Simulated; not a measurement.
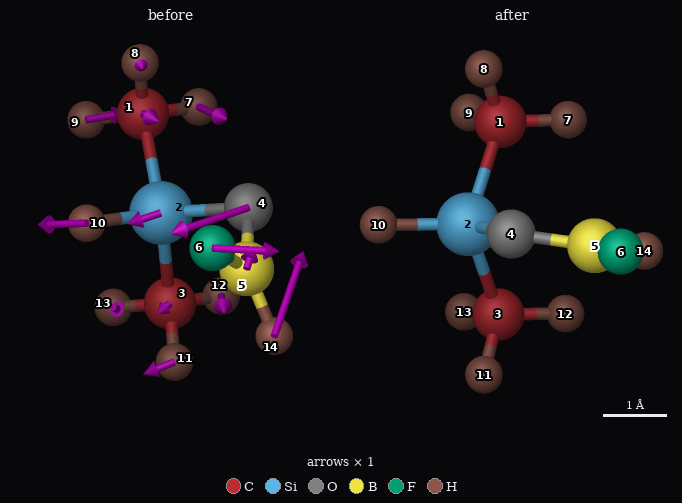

The structure of C2H8BFOSi before (left) and after (right) a relaxation, at one scale. The purple arrows give the displacements, at their true length.

A ball-and-stick model, seen from a free direction.

The run prepares the start of a later molecular dynamics calculation, from a guessed geometry.

All numbers below come from RKS B3LYP-D4/STO-3G. (no spin polarisation; force threshold 0.02 eV/Å; at most 40 steps)

Question: What changed between the two?

Answer: The relaxation stopped without meeting its thresholds, so the last structure isn't shown to be converged. It used up its limit of 40 steps. The largest move after the best rigid fit is that of H14, 1.71 Å. By element the largest moves are H 1.71 Å, O 1.48 Å, F 1.10 Å, Si 0.57 Å, B 0.42 Å, C 0.40 Å. Among the contacts that change: B5–F6 1.467 → 1.328 Å, O4–B5 1.443 → 1.357 Å, Si2–O4 1.654 → 1.711 Å, Si2–H10 1.498 → 1.447 Å. Bond angles that change, for instance: Si2–O4–B5 110.1° → 123.0°, H7–C1–H9 114.3° → 107.8°, O4–Si2–H10 110.7° → 104.7°. Among other motions, groups turn about Si2–O4 by about 130°, O4–B5 by about 90°. After 31 accepted moves (39 points after the start) the energy has fallen by 135.5 kJ/mol. Largest force component: 4.9 eV/Å at the start, 0.2 eV/Å at the end. The line search rejected the trial steps at points 4, 11, 20, 21, 23, 32, 33, 35 of the run, counted from 0. The run took 4.6 min on 1 thread of Arm Neoverse N1, on a shared host, peak memory 0.19 GiB.

Limits of the set-up: STO-3G is a minimal basis, so the numbers are rough.
